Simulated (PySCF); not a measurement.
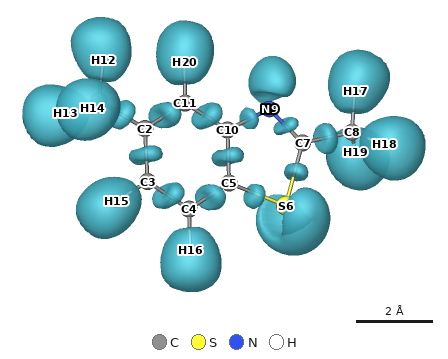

C₉H₉NS. Isosurface of the electron localisation function at 0.85 (cyan), seen at a tilt. Only the valence region is drawn (cores and ρ < 0.01 e/Å³ removed).

Geometry: PBE0-D3(BJ)/def2-SVP.

Theory: CAM-B3LYP/def2-SVPD, SCF density, gas phase in PySCF.

Input

```
{"job": {"kind": "uv", "xc": "CAM-B3LYP", "basis": "def2-SVPD", "ip": false}, "charge": 0, "multiplicity": 1}
C     -3.399475     0.701016    -0.186993
C     -2.026737     0.116899    -0.013302
C     -1.883666    -1.222299     0.408767
C     -0.639712    -1.812571     0.580307
C      0.496076    -1.042251     0.323003
S      2.176288    -1.463142     0.436720
C      2.587434     0.173687    -0.082508
C      4.013096     0.577920    -0.222146
N      1.581583     0.946346    -0.315252
C      0.384300     0.301728    -0.099627
C     -0.885464     0.871284    -0.264533
H     -3.352363     1.762499    -0.466125
H     -3.960881     0.170506    -0.972852
H     -3.987823     0.620397     0.740471
H     -2.782375    -1.813098     0.607571
H     -0.556086    -2.850493     0.908749
H      4.048204     1.621283    -0.559809
H      4.546978     0.492219     0.736892
H      4.538064    -0.055452    -0.953850
H     -0.954370     1.911033    -0.591420
```

Command:

```sh
OMP_NUM_THREADS=2 python probes_run.py task.json out
```

Question: Describe the localisation domains.

Answer: At this value the surface marks out eight regions between bonded C–C atoms (shared pairs), two regions between bonded C–N atoms (shared pairs), two regions between bonded C–S atoms (shared pairs), nine regions around hydrogen nuclei, one lobe on N, pointing away from the bonds (lone pairs) and one lobe on S, pointing away from the bonds (lone pairs, which may merge into one lobe).

Values along some short contacts:
C–N (1.29 Å): the ELF peaks at about 0.90 between the atoms: localised, covalent bonding. C–C (1.39 Å): the ELF peaks at about 0.95 between the atoms (a covalent bond).

The TDDFT CAM-B3LYP/def2-SVPD run behind this (20 atoms in its input) took 82 s of wall time on 2 threads of Intel Xeon Platinum 8488C, with a peak memory of 2 GiB. The host was shared with other jobs, which can slow a run.
